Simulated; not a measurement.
**Single-point calculation of SnGe2**

System: SnGe2 (P-3m1, 6 atoms in the cell).
Method: DFT PBE, scalar-relativistic, plane waves, PAW.

The structure was made by a generator, so it may or may not be a known phase. The run did not end well. Figures and captions count atoms from 1; the log counts them from 0 in places.

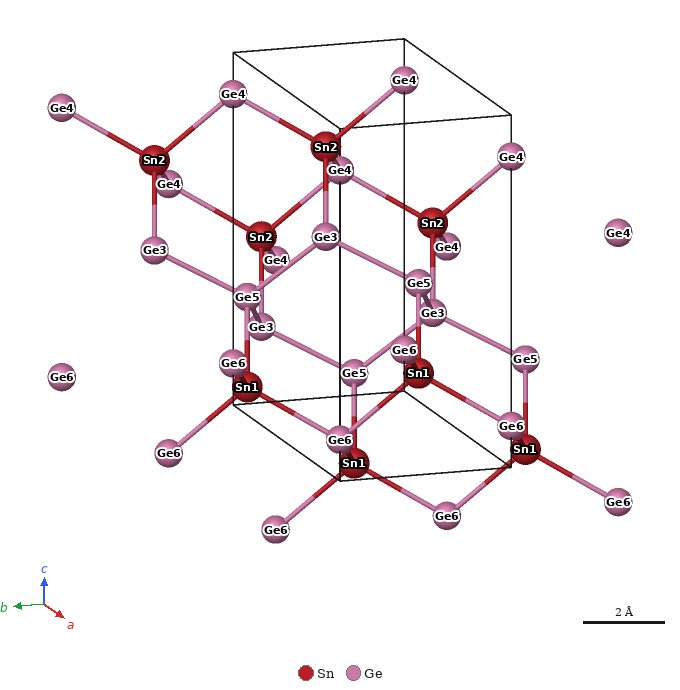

Figure 1. The structure as given in the input (ball-and-stick view of the cell of the calculation, repeated 2 × 2 × 1, seen at an oblique angle; atoms are numbered from 1 in the order of the input).

Input
```yaml
crystal:
  lattice:
    - [4.2927116424, 0.0, 0.0]
    - [-2.1463558212, 3.7175973334, 0.0]
    - [0.0, 0.0, 10.548387851]
  atoms:
    - { symbol: Sn, position: [0.6666666667, 0.3333333333, 0.208051149] }
    - { symbol: Sn, position: [0.3333333333, 0.6666666667, 0.791948851] }
    - { symbol: Ge, position: [0.3333333333, 0.6666666667, 0.5364032767] }
    - { symbol: Ge, position: [0.0, 0.0, 0.8820994194] }
    - { symbol: Ge, position: [0.6666666667, 0.3333333333, 0.4635967233] }
    - { symbol: Ge, position: [0.0, 0.0, 0.1179005806] }
basis:
  ecutwfc: 420
kpoints:
  mp_grid: { grid: [12, 12, 4] }
  band_path:
    path:
      - [[0.0, 0.0, 0.0], [0.5, 0.0, 0.0], [0.33333333, 0.33333333, 0.0], [0.0, 0.0, 0.0], [0.0, 0.0, 0.5], [0.5, 0.0, 0.5], [0.33333333, 0.33333333, 0.5], [0.0, 0.0, 0.5]]
      - [[0.5, 0.0, 0.5], [0.5, 0.0, 0.0]]
      - [[0.33333333, 0.33333333, 0.5], [0.33333333, 0.33333333, 0.0]]
    npoints: 14
hamiltonian:
  xc: pbe
scf:
  occupations: { method: gaussian, width: 0.1 }
  n_extra_bands: 15
output:
  forces: true
  stress: true
  eigenvalues: true
  populations: true
  dos: { projected: true, de: 0.02, nscf_kmesh: { grid: [15, 15, 5] } }
  bader: true
  write_density: true
  write_potential: true
  elf: true
  volumetric_format: npy
```

Run as:
```bash
dft run input.yaml --threads 1 --pin off --max-ram 2560MiB --backend cpu --events-out ev --progress --plain --runs-dir out
```

The program's output
```
scf.n_extra_bands = 15 over 42 filled bands (N_el = 84.0): the run solves 57 bands
Engine: dft, x86_64-unknown-linux-gnu
Pseudopotentials: kind: paw
Pseudopotential: Sn, paw, valence charge 14, recommended cutoff 420 eV (normal), Sn.paw
Pseudopotential: Ge, paw, valence charge 14, recommended cutoff 420 eV (normal), Ge.paw
Functional definition: PBE
  parameter kappa = 0.804
  parameter beta = 0.06672455060314922
  exchange = pbe_x(kappa = kappa, mu = beta*pi^2/3)
  correlation = pbe_c(beta = beta)
Crystal: 6 atoms, lattice volume = 168.337 Å³
Basis set: ecut = 420 eV, 3245 PW (Γ), exchange–correlation on 60×60×144 points (8 copies of the dense FFT grid, shifted against one another)
Bands: 57, of which v1, the nominal top of the filled ones, is band 42 counted from 1 (41 counted from 0)
Symmetry: 12 space group operations
Space group: P-3m1 (ITA 164), of the structure as read, at distance tolerance 5.5e-5 Å
k-points: 69 of 576
Non-local potential: Sn, projectors of the file, l = 0: 2, l = 1: 2, l = 2: 2, l = 3: 2
Non-local potential: Ge, projectors of the file, l = 0: 2, l = 1: 2, l = 2: 3, l = 3: 1
PAW form: soft (Blöchl's): semilocal exchange-correlation on the pseudo side does not see the compensation charge
PAW one-centre angular grid: Sn, 590 points (default); XC on 64 Gauss nodes
PAW one-centre angular grid: Ge, 590 points (default); XC on 64 Gauss nodes
Initial density: superposition of atomic densities (neutral atoms: chi_scale 0, normalization atom), corrected by the library's trained network
Initial wavefunctions: pseudopotential atomic-orbital guess
Functional: x = pbe(κ = 0.804, μ = 0.2195149727645171), c = pbe(β = 0.06672455060314922)
SCF iter   1: F=—  HF=-29228.070641 eV  |F-HF|=—  |Δ(HF+E_count)|=         —  Δρ=1.62e-3  dr2=1.55e-2  ethr=1.77e-3  ⟨swp⟩=6.5  Hψ=15808  notcnv=0  defer=127
preconditioner: auto → LDOS  [metal: Δε(μ)=0.075 eV  Ē_g=22.807 eV  σ=0.100 eV  W_gap=0.40  n_scr=38 (ndim 8)  ℏωp=26.2 eV  f_vac=0.098  D(μ)=0.57/eV (n_scr^D=2)  β→1.0]
SCF iter   2: F=—  HF=-29228.075780 eV  |F-HF|=—  |Δ(HF+E_count)|=   5.14e-3  Δρ=2.14e-3  dr2=4.61e-2  ethr=1.84e-5  ⟨swp⟩=2.0  Hψ=7329  notcnv=0  defer=563
SCF iter   3: F=—  HF=-29228.066401 eV  |F-HF|=—  |Δ(HF+E_count)|=   9.38e-3  Δρ=4.68e-4  dr2=2.99e-3  ethr=1.84e-5  ⟨swp⟩=2.0  Hψ=5925  notcnv=0  defer=563
SCF iter   4: F=—  HF=-29228.065967 eV  |F-HF|=—  |Δ(HF+E_count)|=   4.33e-4  Δρ=1.04e-4  dr2=4.42e-5  ethr=3.56e-6  ⟨swp⟩=2.0  Hψ=3746  notcnv=0  defer=563
SCF iter   5: F=—  HF=-29228.065858 eV  |F-HF|=—  |Δ(HF+E_count)|=   1.09e-4  Δρ=2.03e-5  dr2=6.37e-7  ethr=5.26e-8  ⟨swp⟩=2.0  Hψ=5303  notcnv=0  defer=297
SCF iter   6: F=-29228.065859 eV  HF=-29228.065859 eV  |F-HF|=1.22e-7  |Δ(HF+E_count)|=   9.21e-7  Δρ=7.90e-6  dr2=9.50e-8  ethr=1.19e-10  ⟨swp⟩=16.0  Hψ=30318  notcnv=0
SCF 1 converged in 6 iterations: F = -29228.065859 eV  dr2 = 9.50e-8
  greatest PAW one-centre occupation: 0.998 electrons in one spin orbital (limit 2), on the Ge atom at site 4 (counted from 0), in its partial waves of l = 2
```

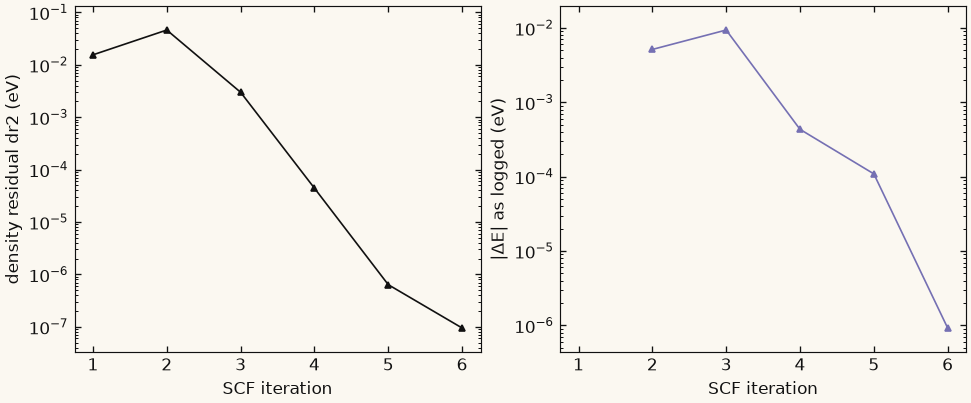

Figure 2. Convergence of the self-consistent field: density residual dr2 and size of the energy change against the SCF iteration. The run ended after 6 iterations.

```
NSCF: frozen V_eff on 129 k-points
NSCF: frozen V_eff on 119 k-points
```

Outcome

- outcome: stopped at the time limit
- space group (tolerance 0.01 Å): P-3m1 (164)
- hardware: 1 thread of Intel Xeon (Sapphire Rapids), 32 GiB of memory available, shared host
- wall time: 94 s
- peak memory: 1 GiB

What went wrong

The run was cut off by its time limit, so the output is incomplete.
